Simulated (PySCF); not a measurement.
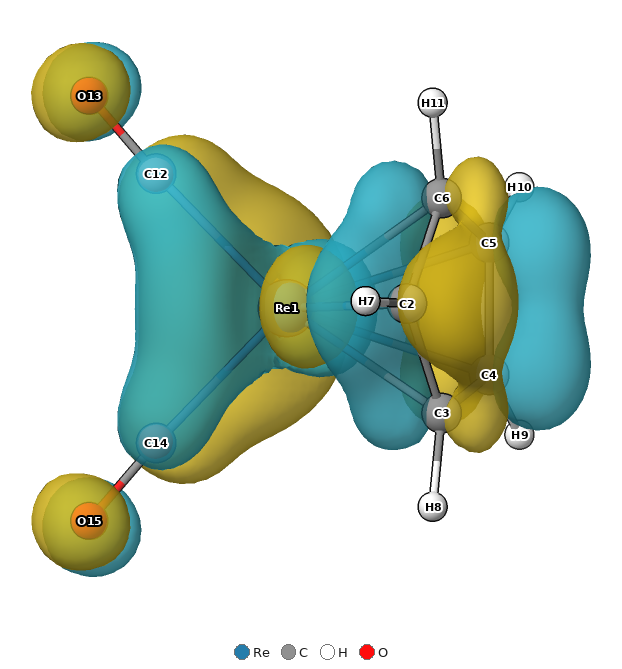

*C₇H₅O₂Re (charge +2, triplet). The LUMO (α) at ±0.1 Å⁻³ᐟ² (yellow and cyan are the two phases), seen across its widest extent.*

Core potentials replace the inner electrons of Re.

Method: PySCF 2.14.0, UKS r2SCAN, Re def2-SVP with ECP60, C def2-SVP, H def2-SVP, O def2-SVP; non-relativistic Hamiltonian with scalar-relativistic core potentials where named; density fitting.

```xyz
15

Re    0.0000   -0.2167   -0.1497
C     0.0000    1.1356    1.5710
C    -1.1821    0.3114    1.7490
C    -0.7269   -1.0114    1.9418
C     0.7269   -1.0114    1.9418
C     1.1821    0.3114    1.7490
H     0.0000    2.2187    1.3863
H    -2.2217    0.6534    1.7366
H    -1.3608   -1.8994    2.0517
H     1.3608   -1.8994    2.0517
H     2.2217    0.6534    1.7366
C     1.4806    0.0960   -1.5511
O     2.3372    0.2812   -2.2626
C    -1.4806    0.0960   -1.5511
O    -2.3372    0.2812   -2.2626
```

> Describe this orbital and give its energy.

It lies mainly on Re1 (about 40 %), C2 (about 10 %), C12 (about 10 %), C14 (about 10 %), C4 (about 5 %) and C5 (about 5 %). Its energy is −14.57 eV.

Run time: the PySCF run behind this (15 atoms in its input) needed 3.9 min on 4 threads of Arm Neoverse V2. The host was shared, so the time is rough.
